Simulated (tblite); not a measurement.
C4H7F3Si: geometry relaxation (part 1 of 2)

- system: C4H7F3Si
- method: GFN2-xTB geometry optimisation, gas phase (tblite 0.8.0)

It belongs to a series of runs on one base structure; here: constitutional isomer.

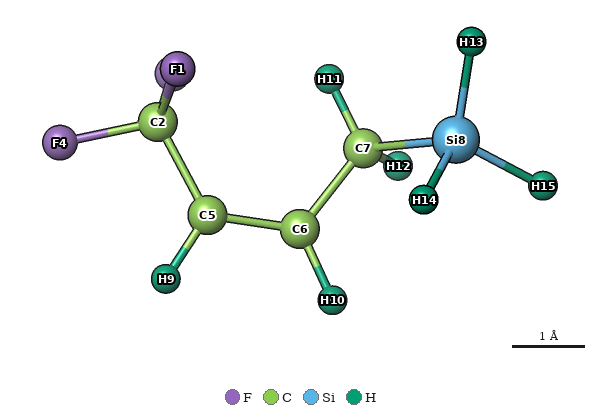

**Figure 1.** The input geometry (ball-and-stick view, seen at a tilt; atoms are numbered from 1 in the order of the input). Bond lengths as drawn: C–C 1.32 to 1.48 Å, C–F 1.36 to 1.40 Å, C–H 1.08 to 1.10 Å, C–Si 1.89 Å and H–Si 1.45 to 1.48 Å.

Summary:

```tsv
quantity	value
outcome	converged
total energy	−763.1529 eV
hardware	1 CPU thread, shared host
wall time	1.4 s
peak memory	0.18 GiB
```

The input:
```
{"job": {"kind": "relax", "xc": "GFN2-xTB", "basis": "xTB"}, "charge": 0, "multiplicity": 1}
F     -1.447400     1.408900     1.095500
C     -1.964800     0.781600    -0.031600
F     -1.824600     1.499100    -1.173900
F     -3.340000     0.661900     0.187800
C     -1.435800    -0.600400    -0.059200
C     -0.218500    -0.938900    -0.441400
C      0.754600     0.090400    -0.858700
Si     2.221600    -0.036100     0.331700
H     -2.091200    -1.427700     0.230800
H      0.114100    -1.988400    -0.445800
H      0.401100     1.115900    -0.841300
H      1.077400    -0.152800    -1.879900
H      2.670100     1.266800     0.789100
H      1.816000    -0.883200     1.471800
H      3.262900    -0.789100    -0.407800
```

The first line tells a small driver script what to run in tblite; the rest is the geometry in Å.

Launch command:
```bash
OMP_NUM_THREADS=1 python <driver script> task.json out
```

The program's output:
```
step      E/eV     max force
  0    -762.67624    1.723
  1    -762.85160    1.140
  2    -762.96652    1.027
  3    -762.99659    0.625
  4    -763.01330    0.453
  5    -763.02135    0.386
  6    -763.03325    0.211
  7    -763.03776    0.188
  8    -763.04345    0.204
  9    -763.04809    0.184
 10    -763.05264    0.183
 11    -763.05618    0.158
 12    -763.05907    0.128
 13    -763.06145    0.122
 14    -763.06376    0.138
 15    -763.06602    0.126
 16    -763.06799    0.107
 17    -763.06945    0.095
 18    -763.07042    0.064
 19    -763.07113    0.064
 20    -763.07178    0.066
 21    -763.07242    0.066
 22    -763.07311    0.064
 23    -763.07388    0.075
 24    -763.07468    0.070
 25    -763.07538    0.068
 26    -763.07594    0.072
 27    -763.07647    0.063
 28    -763.07710    0.071
 29    -763.07790    0.072
 30    -763.07873    0.076
 31    -763.07944    0.073
 32    -763.08006    0.069
 33    -763.08076    0.089
 34    -763.08169    0.131
 35    -763.08273    0.128
 36    -763.08359    0.073
 37    -763.08421    0.067
 38    -763.08479    0.059
 39    -763.08552    0.095
 40    -763.08636    0.089
 41    -763.08715    0.071
 42    -763.08792    0.068
 43    -763.08895    0.094
 44    -763.09043    0.131
 45    -763.09205    0.131
 46    -763.09328    0.145
 47    -763.09454    0.073
 48    -763.09551    0.085
 49    -763.09643    0.084
 50    -763.09743    0.070
 51    -763.09829    0.074
 52    -763.09934    0.088
 53    -763.10080    0.119
 54    -763.10248    0.098
 55    -763.10386    0.081
 56    -763.10499    0.112
 57    -763.10631    0.135
 58    -763.10803    0.137
 59    -763.10995    0.160
 60    -763.11202    0.134
 61    -763.11398    0.089
 62    -763.11528    0.137
 63    -763.11744    0.142
 64    -763.11939    0.114
 65    -763.12095    0.126
 66    -763.12236    0.140
 67    -763.12397    0.122
 68    -763.12628    0.097
 69    -763.12711    0.070
 70    -763.12802    0.064
 71    -763.12872    0.064
 72    -763.12938    0.072
 73    -763.12999    0.063
 74    -763.13062    0.058
 75    -763.13112    0.058
 76    -763.13152    0.064
 77    -763.13191    0.056
 78    -763.13232    0.039
 79    -763.13265    0.038
 80    -763.13288    0.031
 81    -763.13309    0.045
 82    -763.13335    0.055
 83    -763.13377    0.058
 84    -763.13442    0.065
 85    -763.13524    0.058
 86    -763.13613    0.064
 87    -763.13708    0.076
 88    -763.13827    0.112
 89    -763.13989    0.129
 90    -763.14169    0.131
 91    -763.14201    0.182
 92    -763.14404    0.092
 93    -763.14461    0.130
 94    -763.14552    0.060
 95    -763.14617    0.064
 96    -763.14663    0.044
 97    -763.14703    0.066
 98    -763.14728    0.043
 99    -763.14756    0.036
100    -763.14776    0.028
101    -763.14790    0.028
102    -763.14801    0.029
103    -763.14815    0.028
104    -763.14827    0.019
105    -763.14834    0.019
106    -763.14840    0.020
107    -763.14849    0.029
108    -763.14865    0.039
109    -763.14892    0.045
110    -763.14931    0.046
111    -763.14973    0.045
112    -763.15011    0.045
113    -763.15047    0.049
114    -763.15083    0.048
115    -763.15114    0.049
116    -763.15145    0.051
117    -763.15172    0.043
118    -763.15212    0.034
119    -763.15232    0.041
120    -763.15257    0.034
121    -763.15265    0.019
122    -763.15268    0.013
123    -763.15269    0.014
124    -763.15271    0.013
125    -763.15273    0.012
126    -763.15277    0.014
127    -763.15281    0.015
128    -763.15285    0.011
129    -763.15286    0.010
130    -763.15288    0.009
```

Trajectory as extended XYZ (Å, eV, eV/Å), 32 of the 131 frames kept, from step=0 to step=130:
```
15
Properties=species:S:1:pos:R:3:forces:R:3 step=0 energy=-762.67624
F    -1.4474    1.4089    1.0955   -0.6210   0.2560  -1.5240
C    -1.9648    0.7816   -0.0316   -1.2970  -0.6840   0.9040
F    -1.8246    1.4991   -1.1739   -0.0180  -0.1450   1.3400
F    -3.3400    0.6619    0.1878    1.2980   0.7560  -0.1930
C    -1.4358   -0.6004   -0.0592   -0.3370  -1.5920  -0.1610
C    -0.2185   -0.9389   -0.4414    0.4390   0.4160  -0.4270
C     0.7546    0.0904   -0.8587    0.5530  -0.3900  -0.4310
Si    2.2216   -0.0361    0.3317    0.7160  -0.6560   0.2810
H    -2.0912   -1.4277    0.2308   -0.1820   0.7720   0.0650
H     0.1141   -1.9884   -0.4458   -0.2610   0.7050  -0.0270
H     0.4011    1.1159   -0.8413   -0.3530  -0.1830  -0.1120
H     1.0774   -0.1528   -1.8799    0.0260   0.2030   0.1960
H     2.6701    1.2668    0.7891    0.0300   0.1090  -0.0220
H     1.8160   -0.8832    1.4718    0.0830   0.2130  -0.0890
H     3.2629   -0.7891   -0.4078   -0.0770   0.2200   0.2000
15
Properties=species:S:1:pos:R:3:forces:R:3 step=4 energy=-763.01330
F    -1.4780    1.4383    1.0179    0.0510   0.0460   0.0960
C    -1.9967    0.7212   -0.0027   -0.3640   0.2620   0.0630
F    -1.8209    1.4885   -1.0938    0.0710  -0.0530  -0.1590
F    -3.3263    0.7063    0.1931   -0.0530  -0.0470   0.1190
C    -1.4442   -0.6524   -0.0780   -0.3240  -0.0170   0.0900
C    -0.2095   -0.9159   -0.4667    0.0710  -0.1130  -0.0820
C     0.7894    0.0850   -0.8660   -0.0060  -0.0400  -0.0540
Si    2.2604   -0.0592    0.3476    0.0520  -0.0070  -0.0130
H    -2.1296   -1.4137    0.2466   -0.1040  -0.0820   0.0240
H     0.1049   -1.9506   -0.4544    0.0660   0.0120  -0.1400
H     0.3822    1.0913   -0.8513    0.0020  -0.0220  -0.0550
H     1.0928   -0.1410   -1.8868    0.1890   0.0720  -0.0080
H     2.6720    1.2675    0.7847    0.0520   0.0200  -0.0180
H     1.8212   -0.8737    1.4770    0.0440   0.0100   0.1220
H     3.2777   -0.7834   -0.4004    0.2520  -0.0410   0.0150
15
Properties=species:S:1:pos:R:3:forces:R:3 step=8 energy=-763.04345
F    -1.4835    1.4516    1.0166   -0.0690  -0.0280   0.0130
C    -2.0270    0.7299    0.0080    0.1550  -0.0900  -0.0460
F    -1.8209    1.4748   -1.0997   -0.1900  -0.0690   0.0300
F    -3.3499    0.7163    0.2175    0.0050   0.0740   0.0170
C    -1.4708   -0.6564   -0.0751    0.0710   0.0440   0.0150
C    -0.2297   -0.9162   -0.4788   -0.0160   0.0160  -0.0480
C     0.7907    0.0758   -0.8708   -0.0330  -0.0010   0.0610
Si    2.2767   -0.0693    0.3468   -0.0440   0.0080  -0.0260
H    -2.1551   -1.4245    0.2524    0.0340   0.0510  -0.0460
H     0.1104   -1.9449   -0.4839   -0.1420   0.0080  -0.0770
H     0.3824    1.0820   -0.8634    0.0700   0.0170  -0.0040
H     1.1310   -0.1279   -1.8880    0.0130  -0.0500   0.0860
H     2.6827    1.2683    0.7784    0.0220  -0.0830  -0.0630
H     1.8346   -0.8661    1.4966    0.0840   0.0490  -0.0140
H     3.3242   -0.7854   -0.3898    0.0390   0.0520   0.1040
15
Properties=species:S:1:pos:R:3:forces:R:3 step=13 energy=-763.06145
F    -1.4954    1.4562    1.0189    0.0540   0.0320  -0.0700
C    -2.0362    0.7275    0.0155   -0.0800   0.0340   0.0510
F    -1.8657    1.4532   -1.1064    0.0290   0.0610  -0.0030
F    -3.3597    0.7302    0.2412    0.0040  -0.1130   0.0450
C    -1.4755   -0.6524   -0.0709   -0.0320   0.0190  -0.0370
C    -0.2429   -0.9125   -0.4984   -0.0320   0.0070   0.0590
C     0.7914    0.0720   -0.8638    0.0110  -0.0250  -0.0360
Si    2.2798   -0.0763    0.3427    0.0630  -0.0320   0.0670
H    -2.1642   -1.4209    0.2424    0.0270  -0.0050  -0.0430
H     0.0715   -1.9471   -0.5306   -0.0410  -0.0250  -0.0560
H     0.4005    1.0850   -0.8699    0.0080   0.0180   0.0280
H     1.1593   -0.1381   -1.8672   -0.0220  -0.0520  -0.0520
H     2.6988    1.2537    0.7550    0.0350   0.1160  -0.0110
H     1.8674   -0.8503    1.5106   -0.0010  -0.0340   0.0430
H     3.3666   -0.7721   -0.3521   -0.0220  -0.0020   0.0120
15
Properties=species:S:1:pos:R:3:forces:R:3 step=17 energy=-763.06945
F    -1.4889    1.4691    1.0059   -0.0250   0.0160   0.0140
C    -2.0488    0.7307    0.0221    0.0720  -0.0090  -0.0400
F    -1.8891    1.4559   -1.1049   -0.0650   0.0220   0.0130
F    -3.3678    0.7122    0.2657    0.0430   0.0060   0.0440
C    -1.4818   -0.6455   -0.0774    0.0080   0.0050   0.0060
C    -0.2485   -0.9085   -0.5011   -0.0080  -0.0110  -0.0430
C     0.7991    0.0667   -0.8623   -0.0050  -0.0520   0.0400
Si    2.2898   -0.0764    0.3561   -0.0220   0.0490  -0.0030
H    -2.1654   -1.4216    0.2260   -0.0230  -0.0030  -0.0490
H     0.0361   -1.9518   -0.5674    0.0370   0.0440   0.0070
H     0.4149    1.0858   -0.8662    0.0380  -0.0860  -0.0120
H     1.1641   -0.1586   -1.8657   -0.0190   0.0200   0.0280
H     2.7135    1.2675    0.7371   -0.0150   0.0130  -0.0030
H     1.8849   -0.8505    1.5288   -0.0060   0.0150   0.0100
H     3.3834   -0.7670   -0.3299   -0.0090  -0.0310  -0.0130
15
Properties=species:S:1:pos:R:3:forces:R:3 step=21 energy=-763.07242
F    -1.4881    1.4771    1.0029    0.0380  -0.0040  -0.0060
C    -2.0467    0.7331    0.0226   -0.0360   0.0120   0.0400
F    -1.9101    1.4618   -1.1041   -0.0080  -0.0030   0.0010
F    -3.3626    0.7051    0.2844   -0.0110   0.0070   0.0270
C    -1.4824   -0.6430   -0.0808    0.0040  -0.0040  -0.0300
C    -0.2521   -0.9099   -0.5079    0.0180  -0.0230   0.0250
C     0.8034    0.0565   -0.8568    0.0090   0.0190  -0.0250
Si    2.2924   -0.0716    0.3617    0.0230  -0.0300   0.0020
H    -2.1707   -1.4211    0.2085   -0.0210   0.0260  -0.0410
H     0.0300   -1.9506   -0.5812    0.0330  -0.0570   0.0090
H     0.4255    1.0745   -0.8660   -0.0320   0.0420   0.0100
H     1.1643   -0.1650   -1.8608    0.0430  -0.0190  -0.0150
H     2.7159    1.2766    0.7293   -0.0240  -0.0020  -0.0010
H     1.8911   -0.8457    1.5371   -0.0050   0.0400  -0.0010
H     3.3857   -0.7697   -0.3220   -0.0290  -0.0050   0.0040
15
Properties=species:S:1:pos:R:3:forces:R:3 step=25 energy=-763.07538
F    -1.4761    1.4845    0.9984    0.0390  -0.0510  -0.0230
C    -2.0485    0.7367    0.0293    0.0330  -0.0340  -0.0340
F    -1.9377    1.4677   -1.1003    0.0020  -0.0120   0.0190
F    -3.3594    0.7007    0.3156    0.0180   0.0000   0.0240
C    -1.4815   -0.6412   -0.0929   -0.0050   0.0100   0.0000
C    -0.2488   -0.9175   -0.5114   -0.0070   0.0270   0.0100
C     0.8104    0.0498   -0.8552   -0.0370   0.0070  -0.0050
Si    2.2972   -0.0697    0.3667   -0.0420   0.0150  -0.0190
H    -2.1850   -1.4139    0.1754    0.0190   0.0000  -0.0210
H     0.0338   -1.9610   -0.5911   -0.0380   0.0500   0.0210
H     0.4287    1.0680   -0.8641   -0.0150  -0.0060  -0.0150
H     1.1764   -0.1755   -1.8577    0.0170   0.0100   0.0140
H     2.7101    1.2850    0.7205    0.0020  -0.0010   0.0000
H     1.8949   -0.8282    1.5483   -0.0170   0.0090   0.0400
H     3.3812   -0.7775   -0.3147    0.0300  -0.0230  -0.0100
15
Properties=species:S:1:pos:R:3:forces:R:3 step=29 energy=-763.07790
F    -1.4511    1.4763    0.9893    0.0550  -0.0080   0.0100
C    -2.0457    0.7341    0.0305   -0.0250   0.0320   0.0280
F    -1.9618    1.4705   -1.0960    0.0070   0.0120  -0.0340
F    -3.3498    0.6963    0.3496    0.0200   0.0090   0.0060
C    -1.4826   -0.6392   -0.1049   -0.0310  -0.0360  -0.0210
C    -0.2482   -0.9167   -0.5136   -0.0230   0.0040  -0.0430
C     0.8103    0.0476   -0.8551    0.0400   0.0160   0.0170
Si    2.2940   -0.0678    0.3686    0.0420  -0.0210   0.0440
H    -2.1932   -1.4101    0.1409   -0.0110  -0.0660   0.0260
H     0.0258   -1.9600   -0.5946    0.0080  -0.0190   0.0030
H     0.4263    1.0642   -0.8678   -0.0060   0.0180  -0.0350
H     1.1905   -0.1825   -1.8511   -0.0300   0.0210  -0.0040
H     2.7057    1.2909    0.7115    0.0110  -0.0140  -0.0120
H     1.8943   -0.8077    1.5668   -0.0080   0.0250  -0.0230
H     3.3811   -0.7878   -0.3073   -0.0500   0.0270   0.0390
15
Properties=species:S:1:pos:R:3:forces:R:3 step=34 energy=-763.08169
F    -1.3962    1.4582    0.9741   -0.0100  -0.0180  -0.0260
C    -2.0411    0.7319    0.0345    0.0210  -0.0360  -0.0340
F    -1.9920    1.4757   -1.0918    0.0010  -0.0140   0.0300
F    -3.3307    0.7012    0.4026    0.0000   0.0490   0.0230
C    -1.4943   -0.6466   -0.1311    0.0270  -0.0070   0.0170
C    -0.2537   -0.9177   -0.5269    0.0350  -0.0180   0.0100
C     0.8119    0.0486   -0.8516   -0.0390  -0.0080  -0.0210
Si    2.2919   -0.0643    0.3823   -0.1060   0.0630  -0.0430
H    -2.2044   -1.4247    0.1010    0.0090   0.0220   0.0110
H     0.0216   -1.9623   -0.5992    0.0170   0.0130  -0.0490
H     0.4231    1.0645   -0.8842    0.0230  -0.0180   0.0330
H     1.2006   -0.1828   -1.8446   -0.0100  -0.0060   0.0030
H     2.7066    1.2980    0.6964    0.0380   0.0280   0.0030
H     1.8851   -0.7732    1.5912   -0.0300  -0.0240   0.0340
H     3.3671   -0.7986   -0.2858    0.0240  -0.0270   0.0090
15
Properties=species:S:1:pos:R:3:forces:R:3 step=38 energy=-763.08479
F    -1.3491    1.4395    0.9551    0.0210   0.0060   0.0110
C    -2.0348    0.7252    0.0357    0.0030   0.0170   0.0240
F    -2.0188    1.4772   -1.0844    0.0230  -0.0230  -0.0340
F    -3.3105    0.7156    0.4523    0.0200  -0.0350   0.0000
C    -1.4996   -0.6553   -0.1509    0.0030   0.0020   0.0360
C    -0.2554   -0.9238   -0.5373   -0.0160   0.0140  -0.0140
C     0.8067    0.0475   -0.8533    0.0250   0.0000  -0.0110
Si    2.2750   -0.0514    0.3912    0.0450  -0.0200   0.0270
H    -2.2108   -1.4342    0.0705   -0.0190   0.0120   0.0170
H     0.0231   -1.9666   -0.6188    0.0100   0.0120  -0.0450
H     0.4252    1.0649   -0.8905   -0.0510  -0.0080   0.0260
H     1.2044   -0.1858   -1.8411    0.0130  -0.0080  -0.0270
H     2.7175    1.3100    0.6823   -0.0070  -0.0150  -0.0070
H     1.8705   -0.7461    1.6144   -0.0310   0.0340  -0.0370
H     3.3522   -0.8089   -0.2585   -0.0380   0.0110   0.0350
15
Properties=species:S:1:pos:R:3:forces:R:3 step=42 energy=-763.08792
F    -1.3032    1.4244    0.9404   -0.0080   0.0670   0.0080
C    -2.0239    0.7198    0.0411    0.0480  -0.0100   0.0210
F    -2.0291    1.4671   -1.0846    0.0080  -0.0330   0.0370
F    -3.2866    0.7239    0.4931    0.0170  -0.0270  -0.0160
C    -1.5009   -0.6643   -0.1549    0.0160   0.0060  -0.0260
C    -0.2579   -0.9263   -0.5515    0.0120  -0.0300  -0.0110
C     0.8049    0.0481   -0.8593   -0.0330   0.0050   0.0190
Si    2.2622   -0.0404    0.4010   -0.0170   0.0000  -0.0200
H    -2.2208   -1.4388    0.0568    0.0320   0.0100   0.0090
H     0.0299   -1.9641   -0.6527   -0.0390  -0.0350  -0.0190
H     0.4114    1.0611   -0.8874    0.0100   0.0120  -0.0400
H     1.2094   -0.1861   -1.8458   -0.0110   0.0490   0.0300
H     2.7278    1.3164    0.6700   -0.0220   0.0130  -0.0010
H     1.8408   -0.7146    1.6255   -0.0530   0.0180   0.0260
H     3.3315   -0.8183   -0.2249    0.0380  -0.0460  -0.0150
15
Properties=species:S:1:pos:R:3:forces:R:3 step=46 energy=-763.09328
F    -1.2232    1.4261    0.9189   -0.1180  -0.0510  -0.0680
C    -1.9861    0.7095    0.0620   -0.0790   0.0330  -0.0350
F    -2.0442    1.4373   -1.0759    0.0300   0.0690   0.0530
F    -3.2320    0.7212    0.5634    0.0900   0.0100   0.0340
C    -1.4928   -0.6781   -0.1660    0.0340  -0.0240   0.0950
C    -0.2582   -0.9421   -0.5835    0.0550   0.0020  -0.0130
C     0.7944    0.0505   -0.8642    0.0540   0.0000  -0.0250
Si    2.2391   -0.0247    0.4149   -0.0550  -0.0160  -0.0160
H    -2.2278   -1.4403    0.0337    0.0340  -0.0310   0.0020
H     0.0268   -1.9758   -0.7270   -0.0470  -0.0110   0.0040
H     0.3860    1.0581   -0.8944    0.0440  -0.0150  -0.0190
H     1.2163   -0.1689   -1.8455    0.0210   0.0430  -0.0130
H     2.7339    1.3313    0.6454   -0.0340  -0.0300  -0.0180
H     1.7624   -0.6435    1.6505   -0.0110   0.0320   0.0070
H     3.3012   -0.8527   -0.1653   -0.0170  -0.0110   0.0130
15
Properties=species:S:1:pos:R:3:forces:R:3 step=50 energy=-763.09743
F    -1.2015    1.4237    0.9050    0.0220   0.0150   0.0480
C    -1.9766    0.7048    0.0660    0.0270  -0.0040   0.0410
F    -2.0493    1.4378   -1.0678   -0.0370  -0.0170   0.0240
F    -3.2051    0.7197    0.6016   -0.0410  -0.0130  -0.0350
C    -1.4827   -0.6850   -0.1608   -0.0150   0.0380  -0.0570
C    -0.2535   -0.9474   -0.5978   -0.0320   0.0180  -0.0060
C     0.7964    0.0508   -0.8713   -0.0070  -0.0250  -0.0430
Si    2.2239   -0.0225    0.4200    0.0130  -0.0180   0.0220
H    -2.2222   -1.4476    0.0231    0.0500  -0.0090   0.0290
H     0.0163   -1.9835   -0.7566    0.0200   0.0280   0.0130
H     0.3835    1.0560   -0.9017    0.0260  -0.0030   0.0060
H     1.2260   -0.1545   -1.8505    0.0390  -0.0130  -0.0510
H     2.7286    1.3324    0.6306   -0.0190  -0.0160  -0.0160
H     1.7270   -0.6067    1.6645   -0.0050   0.0210  -0.0040
H     3.2847   -0.8699   -0.1376   -0.0400  -0.0030   0.0290
15
Properties=species:S:1:pos:R:3:forces:R:3 step=55 energy=-763.10386
F    -1.1340    1.4193    0.8979   -0.0460  -0.0550   0.0140
C    -1.9439    0.6959    0.0941   -0.0480  -0.0020  -0.0280
F    -2.0714    1.4251   -1.0377    0.0110   0.0420   0.0150
F    -3.1521    0.7111    0.6755    0.0060  -0.0340   0.0230
C    -1.4626   -0.6913   -0.1693    0.0240  -0.0180   0.0170
C    -0.2484   -0.9521   -0.6470    0.0240   0.0180  -0.0490
C     0.8016    0.0462   -0.9093    0.0180   0.0420   0.0150
Si    2.1792   -0.0181    0.4364   -0.0070   0.0190  -0.0260
H    -2.1865   -1.4659    0.0237   -0.0220   0.0480   0.0340
H     0.0076   -1.9870   -0.8310    0.0380   0.0180  -0.0080
H     0.3856    1.0497   -0.9165    0.0050   0.0310  -0.0750
H     1.2592   -0.1289   -1.8834   -0.0230  -0.0640   0.0430
H     2.7134    1.3309    0.5877    0.0200   0.0310  -0.0050
H     1.6249   -0.5068    1.6949   -0.0220  -0.0110   0.0120
H     3.2231   -0.9202   -0.0495    0.0220  -0.0650   0.0180
15
Properties=species:S:1:pos:R:3:forces:R:3 step=59 energy=-763.10995
F    -1.1277    1.4037    0.9138   -0.0220   0.0060   0.0020
C    -1.9436    0.6917    0.1045    0.0600  -0.0150   0.0400
F    -2.0894    1.4402   -1.0108    0.0080   0.0190   0.0240
F    -3.1420    0.6867    0.7068    0.0130  -0.0420  -0.0280
C    -1.4470   -0.6873   -0.1775   -0.0470   0.0260  -0.0110
C    -0.2419   -0.9412   -0.6824   -0.0520  -0.0100   0.1510
C     0.8130    0.0513   -0.9340   -0.0460  -0.0070  -0.0100
Si    2.1590   -0.0162    0.4401    0.1050  -0.0430   0.0900
H    -2.1619   -1.4615    0.0425   -0.0320  -0.0330  -0.0230
H     0.0155   -1.9759   -0.8613    0.0290  -0.0070  -0.0390
H     0.4042    1.0568   -0.9512   -0.0170   0.0550  -0.0990
H     1.2789   -0.1459   -1.8975    0.0480   0.0090  -0.0150
H     2.7063    1.3353    0.5605    0.0190  -0.0600  -0.0060
H     1.5777   -0.4640    1.7110    0.0220   0.0420  -0.1290
H     3.1946   -0.9657    0.0021   -0.0880   0.0590   0.0540
```

Hardware: one thread of Arm Neoverse N1. The machine was shared with other jobs.
